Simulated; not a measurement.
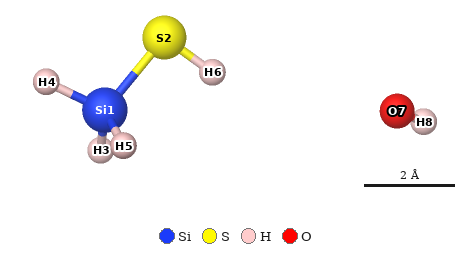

**Figure 1.** The structure (ball-and-stick view, seen on its broad side; atoms are numbered from 1 in the order of the input). Bond lengths as drawn: H–O 0.96 Å, H–S 1.34 Å, H–Si 1.48 Å and S–Si 2.14 Å.

# Single-point calculation of SiH$_{5}$SO (charge −1)

- system: SiH$_{5}$SO, charge −1, SMILES [SiH3]S.[OH-]
- method: revPBE/def2-SVP, RKS, dispersion D4

Input:
```yaml
crystal:
  periodic: [false, false, false]
  atoms:
    - {symbol: Si, position_ang: [-0.176830, -0.252720, -0.428320]}
    - {symbol: S, position_ang: [0.900270, -0.001920, 1.400480]}
    - {symbol: H, position_ang: [-1.636830, -0.063620, -0.233920]}
    - {symbol: H, position_ang: [0.101570, -1.647620, -0.844820]}
    - {symbol: H, position_ang: [0.292770, 0.691880, -1.473420]}
    - {symbol: H, position_ang: [0.519070, 1.273980, 1.579980]}
    - {symbol: O, position_ang: [1.005900, 5.240180, 2.989420]}
    - {symbol: H, position_ang: [0.465290, 5.750360, 3.602520]}
basis:
  gaussian: {orbitals: def2-SVP}
total_charge: -1
hamiltonian: {xc: {name: revPBE}, dispersion: d4}
```

Run as:
```bash
dft run run.yaml --threads 1 --pin off --max-ram 2610MiB --events-out events.jsonl --progress --plain --runs-dir runs
```

Output:
```
Functional definition: revPBE
  name "revPBE"
  parameter kappa = 1.245
  parameter beta = 0.06672455060314922
  exchange = pbe_x(kappa = kappa, mu = beta*pi^2/3)
  correlation = pbe_c(beta = beta)
834 factors; their error is unknown
mean field evaluation 1: about -20823.7045 eV, gradient 4.3e1 eV
mean field evaluation 2: about -20484.8144 eV, gradient 1.5e2 eV
mean field evaluation 4: about -20825.6797 eV, gradient 2.8e1 eV
mean field evaluation 8: about -20684.5246 eV, gradient 1.1e2 eV
mean field evaluation 16: about -20827.8651 eV, gradient 1.5e-1 eV
mean field evaluation 32: about -20827.8108 eV, gradient 5.6e-5 eV
mean field evaluation 64: about -20827.8028 eV, gradient 6.7e-2 eV
mean field evaluation 96: about -20807.8963 eV, gradient 5.4e1 eV
mean field -20827.81083084 eV, -765.4079304363 hartree, gradient 4.1e-6 eV, S^2 0.000000; 5 other end points of the search recorded, 0 dependent functions left out
reference -20827.81087741 eV, -765.4079321476 hartree; 22, 22 occupied and 53, 53 virtual orbitals, 834 factors
Total energy: -20828.16760448 eV, -765.4210416258 hartree
```

Results in brief:

```json
{"quantity": "outcome", "value": "converged"}
{"quantity": "total energy", "value": "−765.421042 hartree"}
{"quantity": "SCF energy", "value": "−765.407932 hartree"}
{"quantity": "dispersion energy", "value": "−0.013109 hartree"}
{"quantity": "basis functions", "value": "75"}
{"quantity": "SCF solution under orbital rotations", "value": "stable"}
{"quantity": "hardware", "value": "1 thread of Intel Xeon @ 2.50GHz (Skylake/Cascade Lake), 189 GiB of memory available, shared host"}
{"quantity": "wall time", "value": "22 s"}
{"quantity": "peak memory", "value": "0.13 GiB"}
```
